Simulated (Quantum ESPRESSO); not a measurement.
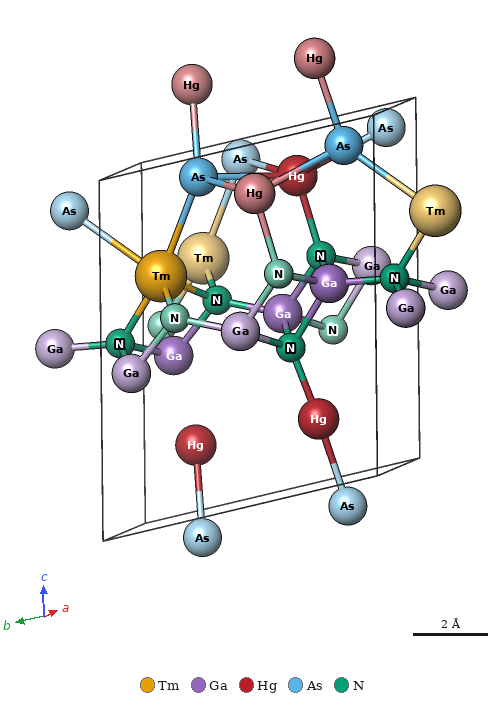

Fig. 1: The input geometry (ball-and-stick view of the cell of the calculation, seen at an oblique angle; neighbours outside the cell are drawn fainter). An atom can appear more than once, as a periodic image.

**Relaxation of cell and atoms, with input and output: TmGa3Hg3As2N4**

The run: relaxation of cell and atoms of TmGa3Hg3As2N4 (P1, 13 atoms in the cell). Method and program: Kohn-Sham DFT of a periodic cell, PBE, SSSP 1.3 efficiency PBE, spin-polarised (Quantum ESPRESSO 7.5).

The structure was built on a prototype by a generator; it need not be a known phase. The run did not end well.

Input
```
&CONTROL
  calculation = 'vc-relax'
  prefix = 'pwscf'
  outdir = './tmp'
  pseudo_dir = './pseudo'
  tprnfor = .true.
  tstress = .true.
  disk_io = 'low'
  nstep = 40
  forc_conv_thr = 0.0004
  etot_conv_thr = 1d-05
/
&SYSTEM
  ibrav = 0
  nat = 13
  ntyp = 5
  ecutwfc = 70
  ecutrho = 560
  nbnd = 99
  occupations = 'smearing'
  smearing = 'fd'
  degauss = 0.00367493
  nspin = 2
  starting_magnetization(1) = 0.087
  starting_magnetization(2) = 0
  starting_magnetization(3) = 0
  starting_magnetization(4) = 0
  starting_magnetization(5) = 0
/
&ELECTRONS
  conv_thr = 2.6d-09
  electron_maxstep = 120
  mixing_beta = 0.3
/
&IONS
  ion_dynamics = 'bfgs'
/
&CELL
  cell_dynamics = 'bfgs'
  press = 0
  press_conv_thr = 0.3
/
ATOMIC_SPECIES
Tm   168.9342 Tm.paw.z_23.atompaw.wentzcovitch.v1.2.upf
Ga    69.7230 Ga.pbe-dn-kjpaw_psl.1.0.0.UPF
Hg   200.5920 Hg_ONCV_PBE-1.0.oncvpsp.upf
As    74.9216 As.pbe-n-rrkjus_psl.0.2.UPF
N     14.0070 N.pbe-n-radius_5.UPF
CELL_PARAMETERS angstrom
   3.3629400000    0.0034600000    0.0297700000
  -0.0355100000    8.2407300000    0.0576400000
  -0.3959300000   -2.7550000000    9.5863200000
ATOMIC_POSITIONS crystal
Tm     0.2956900000    0.8245900000    0.6887100000
Ga     0.2826500000    0.2108800000    0.5578000000
Ga     0.7733800000    0.8554100000    0.4503300000
Ga     0.7778900000    0.4578200000    0.4945400000
Hg     0.6109800000    0.7530600000    0.1913500000
Hg     0.2778700000    0.2545500000    0.1902100000
Hg     0.8092000000    0.4053800000    0.8659800000
As     0.2966900000    0.1545400000    0.9294000000
As     0.3238700000    0.6884200000    0.9374000000
N      0.7901900000    0.3180200000    0.6283800000
N      0.7846200000    0.6966400000    0.5745700000
N      0.2782100000    0.9729700000    0.5295300000
N      0.2691300000    0.3512800000    0.4060700000
K_POINTS automatic
6 3 2 0 0 0
```

Run on 8 threads of Intel Xeon (Granite Rapids), 32 GiB of memory available, shared host.

Launched with:
```bash
OMP_NUM_THREADS=1 mpirun -n 8 pw.x -nk 2 -in pw.in > pw.out
```

Output
```
This program is part of the open-source Quantum ESPRESSO suite
     for quantum simulation of materials; please cite
         "P. Giannozzi et al., J. Phys.:Condens. Matter 21 395502 (2009);
         "P. Giannozzi et al., J. Phys.:Condens. Matter 29 465901 (2017);
         "P. Giannozzi et al., J. Chem. Phys. 152 154105 (2020);
          URL
     in publications or presentations arising from this work. More details at

     file Tm.paw.z_23.atompaw.wentzcovitch.v1.2.upf: wavefunction(s)  6S 0P 5D 0D 4F 0F renormalized
     file Ga.pbe-dn-kjpaw_psl.1.0.0.UPF: wavefunction(s)  4S renormalized

     K-points division:     npool     =       2
     Subspace diagonalization in iterative solution of the eigenvalue problem:
     a serial algorithm will be used

     --------------------
     sticks:   dense  smooth     PW     G-vecs:    dense   smooth      PW
     Min        1100     549    153               100517    35538    5331
     Max        1101     550    154               100518    35542    5332
     Sum        4403    2199    615               402071   142161   21327

     Using Slab Decomposition

     bravais-lattice index     =            0
     lattice parameter (alat)  =       6.3553  a.u.
     unit-cell volume          =    1797.0925 (a.u.)^3
     number of atoms/cell      =           13
     number of atomic types    =            5
     number of electrons       =       152.00
     number of Kohn-Sham states=           99
     kinetic-energy cutoff     =      70.0000  Ry
     charge density cutoff     =     560.0000  Ry
     scf convergence threshold =      2.6E-09
     mixing beta               =       0.3000
     number of iterations used =            8  plain     mixing
     energy convergence thresh.=      1.0E-05
     force convergence thresh. =      4.0E-04
     press convergence thresh. =      3.0E-01
     Exchange-correlation= PBE
                           (   1   4   3   4   0   0   0)
     nstep                     =           40

     celldm(1)=   6.355288  celldm(2)=   0.000000  celldm(3)=   0.000000
     celldm(4)=   0.000000  celldm(5)=   0.000000  celldm(6)=   0.000000

     crystal axes: (cart. coord. in units of alat)
               a(1) = (   0.999960   0.001029   0.008852 )
               a(2) = (  -0.010559   2.450357   0.017139 )
               a(3) = (  -0.117729  -0.819191   2.850464 )

     reciprocal axes: (cart. coord. in units 2 pi/alat)
               b(1) = (  0.999660  0.004011  0.042440 )
               b(2) = ( -0.001455  0.407279  0.116987 )
               b(3) = ( -0.003096 -0.002461  0.349985 )

     PseudoPot. # 1 for Tm read from file:
     Tm.paw.z_23.atompaw.wentzcovitch.v1.2.upf
     Pseudo is Projector augmented-wave + core cor, Zval = 23.0
     Generated using ATOMPAW code
     Shape of augmentation charge: BESSEL
     Using radial grid of 1116 points,  8 beta functions with:
                l(1) =   0
                l(2) =   0
                l(3) =   1
                l(4) =   1
                l(5) =   2
                l(6) =   2
                l(7) =   3
                l(8) =   3
     Q(r) pseudized with 0 coefficients

     PseudoPot. # 2 for Ga read from file:
     Ga.pbe-dn-kjpaw_psl.1.0.0.UPF
     Pseudo is Projector augmented-wave + core cor, Zval = 13.0
     Generated using "atomic" code by A. Dal Corso  v.5.1
     Shape of augmentation charge: PSQ
     Using radial grid of 1205 points,  6 beta functions with:
                l(1) =   0
                l(2) =   0
                l(3) =   1
                l(4) =   1
                l(5) =   2
                l(6) =   2
     Q(r) pseudized with 0 coefficients

     PseudoPot. # 3 for Hg read from file:
     Hg_ONCV_PBE-1.0.oncvpsp.upf
     Pseudo is Norm-conserving, Zval = 20.0
     Generated using ONCVPSP code by D. R. Hamann
     Using radial grid of 1262 points,  8 beta functions with:
                l(1) =   0
                l(2) =   0
                l(3) =   1
                l(4) =   1
                l(5) =   2
                l(6) =   2
                l(7) =   3
                l(8) =   3

     PseudoPot. # 4 for As read from file:
     As.pbe-n-rrkjus_psl.0.2.UPF
     Pseudo is Ultrasoft + core correction, Zval =  5.0
     Generated using "atomic" code by A. Dal Corso  v.5.0.99 svn rev. 10869
     Using radial grid of 1209 points,  4 beta functions with:
                l(1) =   0
                l(2) =   0
                l(3) =   1
                l(4) =   1
     Q(r) pseudized with 0 coefficients

     PseudoPot. # 5 for N  read from file:
     N.pbe-n-radius_5.UPF
     Pseudo is Ultrasoft + core correction, Zval =  5.0
     Generated using "atomic" code by A. Dal Corso  v.5.1
     Using radial grid of 1085 points,  4 beta functions with:
                l(1) =   0
                l(2) =   0
                l(3) =   1
                l(4) =   1
     Q(r) pseudized with 0 coefficients

     atomic species   valence    mass     pseudopotential
     Tm               23.00   168.93420     Tm( 1.00)
     Ga               13.00    69.72300     Ga( 1.00)
     Hg               20.00   200.59200     Hg( 1.00)
     As                5.00    74.92160     As( 1.00)
     N                 5.00    14.00700     N ( 1.00)

     Starting magnetic structure
     atomic species   magnetization
     Tm              0.087
     Ga              0.000
     Hg              0.000
     As              0.000
     N               0.000

     No symmetry found

   Cartesian axes

     site n.     atom                  positions (alat units)
         1        Tm     tau(   1) = (   0.2058907   1.4566588   1.9798932  )
         2        Ga     tau(   2) = (   0.2147431   0.0600772   1.5961051  )
         3        Ga     tau(   3) = (   0.7113005   1.7279490   1.3051564  )
         4        Ga     tau(   4) = (   0.7148036   0.7174999   1.4244010  )
         5        Hg     tau(   5) = (   0.5804770   1.6891420   0.5637514  )
         6        Hg     tau(   6) = (   0.2527781   0.4682058   0.5490092  )
         7        Hg     tau(   7) = (   0.7029369   0.2847550   2.4825557  )
         8        As     tau(   8) = (   0.1856295  -0.3823729   2.6544962  )
         9        As     tau(   9) = (   0.2062294   0.9192980   2.6866907  )
        10        N      tau(  10) = (   0.7128224   0.2653121   1.8036199  )
        11        N      tau(  11) = (   0.7095898   1.2371411   1.6566763  )
        12        N      tau(  12) = (   0.2055847   1.9506236   1.5285447  )
        13        N      tau(  13) = (   0.2176042   0.5283893   1.1658909  )

     number of k points=    20  Fermi-Dirac smearing, width (Ry)=  0.0037
                       cart. coord. in units 2pi/alat
        k(    1) = (   0.0000000   0.0000000   0.0000000), wk =   0.0277778
        k(    2) = (   0.0015478   0.0012307  -0.1749924), wk =   0.0277778
        k(    3) = (  -0.0004849   0.1357598   0.0389958), wk =   0.0555556
        k(    4) = (   0.0010629   0.1369904  -0.1359966), wk =   0.0555556
        k(    5) = (   0.1666100   0.0006685   0.0070734), wk =   0.0555556
        k(    6) = (   0.1681578   0.0018991  -0.1679191), wk =   0.0555556
        k(    7) = (   0.1661251   0.1364282   0.0460692), wk =   0.0555556
        k(    8) = (   0.1676729   0.1376589  -0.1289233), wk =   0.0555556
        k(    9) = (   0.1670949  -0.1350913  -0.0319224), wk =   0.0555556
        k(   10) = (   0.1686427  -0.1338606  -0.2069149), wk =   0.0555556
        k(   11) = (   0.3332200   0.0013369   0.0141467), wk =   0.0555556
        k(   12) = (   0.3347678   0.0025676  -0.1608457), wk =   0.0555556
        k(   13) = (   0.3327351   0.1370967   0.0531425), wk =   0.0555556
        k(   14) = (   0.3342829   0.1383273  -0.1218499), wk =   0.0555556
        k(   15) = (   0.3337048  -0.1344228  -0.0248491), wk =   0.0555556
        k(   16) = (   0.3352527  -0.1331922  -0.1998415), wk =   0.0555556
        k(   17) = (  -0.4998299  -0.0020054  -0.0212201), wk =   0.0277778
        k(   18) = (  -0.4982821  -0.0007747  -0.1962125), wk =   0.0277778
        k(   19) = (  -0.5003148   0.1337544   0.0177757), wk =   0.0555556
        k(   20) = (  -0.4987670   0.1349850  -0.1572167), wk =   0.0555556

     Dense  grid:   402071 G-vectors     FFT dimensions: (  48, 120, 144)

     Smooth grid:   142161 G-vectors     FFT dimensions: (  36,  90, 108)

     Generating pointlists ...
     new r_m :   0.2626 (alat units)  1.6687 (a.u.) for type    1
     new r_m :   0.2336 (alat units)  1.4843 (a.u.) for type    2
     new r_m :   0.2561 (alat units)  1.6275 (a.u.) for type    3
     new r_m :   0.3083 (alat units)  1.9592 (a.u.) for type    4
     new r_m :   0.2336 (alat units)  1.4843 (a.u.) for type    5

     Initial potential from superposition of free atoms

     starting charge     151.9861, renormalised to     152.0000
     Starting wfcs are  113 randomized atomic wfcs
     Checking if some PAW data can be deallocated...

     Self-consistent Calculation

     iteration #  1     ecut=    70.00 Ry     beta= 0.30
     Davidson diagonalization with overlap
     ethr =  1.00E-02,  avg # of iterations =  7.8

     total energy              =   -2824.29263027 Ry
     estimated scf accuracy    <       8.51010478 Ry

     total magnetization       =     0.08 Bohr mag/cell
     absolute magnetization    =     0.27 Bohr mag/cell

     iteration #  2     ecut=    70.00 Ry     beta= 0.30
     Davidson diagonalization with overlap
     ethr =  5.60E-03,  avg # of iterations =  4.7

     total energy              =   -2820.48046362 Ry
     estimated scf accuracy    <     164.03185743 Ry

     total magnetization       =     0.04 Bohr mag/cell
     absolute magnetization    =     0.18 Bohr mag/cell

     iteration #  3     ecut=    70.00 Ry     beta= 0.30
     Davidson diagonalization with overlap
     ethr =  5.60E-03,  avg # of iterations =  3.9

     total energy              =   -2827.09991513 Ry
     estimated scf accuracy    <       7.18216172 Ry

     total magnetization       =     0.03 Bohr mag/cell
     absolute magnetization    =     0.22 Bohr mag/cell

     iteration #  4     ecut=    70.00 Ry     beta= 0.30
     Davidson diagonalization with overlap
     ethr =  4.73E-03,  avg # of iterations =  1.1

     total energy              =   -2827.53132078 Ry
     estimated scf accuracy    <       3.27554867 Ry

     total magnetization       =     0.06 Bohr mag/cell
     absolute magnetization    =     0.20 Bohr mag/cell

     iteration #  5     ecut=    70.00 Ry     beta= 0.30
     Davidson diagonalization with overlap
     ethr =  2.15E-03,  avg # of iterations =  1.1

     total energy              =   -2827.62345928 Ry
     estimated scf accuracy    <       0.18933300 Ry

     total magnetization       =     1.48 Bohr mag/cell
     absolute magnetization    =     1.55 Bohr mag/cell

     iteration #  6     ecut=    70.00 Ry     beta= 0.30
     Davidson diagonalization with overlap
     ethr =  1.25E-04,  avg # of iterations = 10.4

     total energy              =   -2827.75777988 Ry
     estimated scf accuracy    <       0.28322875 Ry

     total magnetization       =     1.26 Bohr mag/cell
     absolute magnetization    =     1.33 Bohr mag/cell

     iteration #  7     ecut=    70.00 Ry     beta= 0.30
     Davidson diagonalization with overlap
     ethr =  1.25E-04,  avg # of iterations =  1.1

     total energy              =   -2827.76373043 Ry
     estimated scf accuracy    <       0.14044183 Ry

     total magnetization       =     1.46 Bohr mag/cell
     absolute magnetization    =     1.53 Bohr mag/cell

     iteration #  8     ecut=    70.00 Ry     beta= 0.30
     Davidson diagonalization with overlap
     ethr =  9.24E-05,  avg # of iterations =  1.3

     total energy              =   -2827.75741405 Ry
     estimated scf accuracy    <       0.20486945 Ry

     total magnetization       =     1.35 Bohr mag/cell
     absolute magnetization    =     1.42 Bohr mag/cell

     iteration #  9     ecut=    70.00 Ry     beta= 0.30
     Davidson diagonalization with overlap
     ethr =  9.24E-05,  avg # of iterations =  1.2

     total energy              =   -2827.77364952 Ry
     estimated scf accuracy    <       0.03804068 Ry

     total magnetization       =     1.91 Bohr mag/cell
     absolute magnetization    =     1.99 Bohr mag/cell

     iteration # 10     ecut=    70.00 Ry     beta= 0.30
     Davidson diagonalization with overlap
     ethr =  2.50E-05,  avg # of iterations =  7.0

     total energy              =   -2827.78173296 Ry
     estimated scf accuracy    <       0.01892814 Ry

     total magnetization       =     1.88 Bohr mag/cell
     absolute magnetization    =     1.96 Bohr mag/cell

[... 100 further cycles ...]
     iteration #111     ecut=    70.00 Ry     beta= 0.30
     Davidson diagonalization with overlap
     ethr =  4.34E-11,  avg # of iterations =  4.3

     total energy              =   -2827.78916305 Ry
     estimated scf accuracy    <       0.00000056 Ry

     total magnetization       =     1.79 Bohr mag/cell
     absolute magnetization    =     1.91 Bohr mag/cell

     iteration #112     ecut=    70.00 Ry     beta= 0.30
     Davidson diagonalization with overlap
     ethr =  4.34E-11,  avg # of iterations =  3.9

     total energy              =   -2827.78913384 Ry
     estimated scf accuracy    <       0.00000666 Ry

     total magnetization       =     1.79 Bohr mag/cell
     absolute magnetization    =     1.91 Bohr mag/cell

     iteration #113     ecut=    70.00 Ry     beta= 0.30
     Davidson diagonalization with overlap
     ethr =  4.34E-11,  avg # of iterations =  5.4

     total energy              =   -2827.78915211 Ry
     estimated scf accuracy    <       0.00000192 Ry

     total magnetization       =     1.79 Bohr mag/cell
     absolute magnetization    =     1.91 Bohr mag/cell

     iteration #114     ecut=    70.00 Ry     beta= 0.30
     Davidson diagonalization with overlap
     ethr =  4.34E-11,  avg # of iterations =  4.2

     total energy              =   -2827.78915166 Ry
     estimated scf accuracy    <       0.00000160 Ry

     total magnetization       =     1.79 Bohr mag/cell
     absolute magnetization    =     1.91 Bohr mag/cell

     iteration #115     ecut=    70.00 Ry     beta= 0.30
     Davidson diagonalization with overlap
     ethr =  4.34E-11,  avg # of iterations =  3.8

     total energy              =   -2827.78915066 Ry
     estimated scf accuracy    <       0.00000105 Ry

     total magnetization       =     1.79 Bohr mag/cell
     absolute magnetization    =     1.91 Bohr mag/cell

     iteration #116     ecut=    70.00 Ry     beta= 0.30
     Davidson diagonalization with overlap
     ethr =  4.34E-11,  avg # of iterations =  4.3

     total energy              =   -2827.78912921 Ry
     estimated scf accuracy    <       0.00000223 Ry

     total magnetization       =     1.79 Bohr mag/cell
     absolute magnetization    =     1.91 Bohr mag/cell

     iteration #117     ecut=    70.00 Ry     beta= 0.30
     Davidson diagonalization with overlap
     ethr =  4.34E-11,  avg # of iterations =  5.2

     total energy              =   -2827.78914661 Ry
     estimated scf accuracy    <       0.00000200 Ry

     total magnetization       =     1.79 Bohr mag/cell
     absolute magnetization    =     1.91 Bohr mag/cell

     iteration #118     ecut=    70.00 Ry     beta= 0.30
     Davidson diagonalization with overlap
     ethr =  4.34E-11,  avg # of iterations =  3.4

     total energy              =   -2827.78912006 Ry
     estimated scf accuracy    <       0.00000238 Ry

     total magnetization       =     1.79 Bohr mag/cell
     absolute magnetization    =     1.91 Bohr mag/cell

     iteration #119     ecut=    70.00 Ry     beta= 0.30
     Davidson diagonalization with overlap
     ethr =  4.34E-11,  avg # of iterations =  5.3

     total energy              =   -2827.78912552 Ry
     estimated scf accuracy    <       0.00000088 Ry

     total magnetization       =     1.79 Bohr mag/cell
     absolute magnetization    =     1.91 Bohr mag/cell

     iteration #120     ecut=    70.00 Ry     beta= 0.30
     Davidson diagonalization with overlap
     ethr =  4.34E-11,  avg # of iterations =  6.8

     total energy              =   -2827.78913571 Ry
     estimated scf accuracy    <       0.00000086 Ry

     total magnetization       =     1.79 Bohr mag/cell
     absolute magnetization    =     1.91 Bohr mag/cell

     End of self-consistent calculation

     convergence NOT achieved after 120 iterations: stopping

=------------------------------------------------------------------------------=
   JOB DONE.
=------------------------------------------------------------------------------=
```

What the run reported

| quantity | value |
| --- | --- |
| outcome | not converged |
| space group (tolerance 0.01 Å) | P1 (1) |
| electrons treated | 152 |
| free energy | −38474.0312 eV |
| gap on the k-point mesh | none (metallic) |
| net moment of the cell | 1.79 μB |
| integrated absolute moment | 1.91 μB |
| wall time | 32 min (CPU time 4.2 h) |
| peak memory | 6.2 GiB |

Diagnosis

The run did not converge. Its last values are not results. Points of doubt noted for this run: coarse mesh.
